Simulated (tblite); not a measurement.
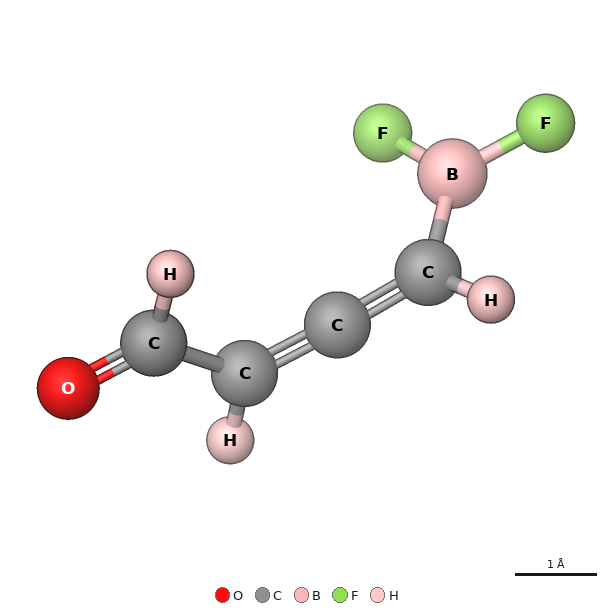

Depth is shown by fading: the farther an atom, the more it takes the colour of the background. The computed structure is the end point of a GFN2-xTB optimisation. A GFN2-xTB frequency run at this geometry shows a minimum. Masses are those of the most abundant isotopes; constants are for the rigid equilibrium geometry.

**Classify the rotor and give the rotational constants (MHz).**

An asymmetric top (C1): A = 6603, B = 752, C = 705 MHz. Ray's parameter κ is −0.98, close to the prolate limit.

Cost: the GFN2-xTB harmonic vibrations run behind this (11 atoms in its input) took 0.2 s on one thread of Arm Neoverse V2, with a peak memory of 0.18 GiB. The host was shared with other jobs, which can slow a run.
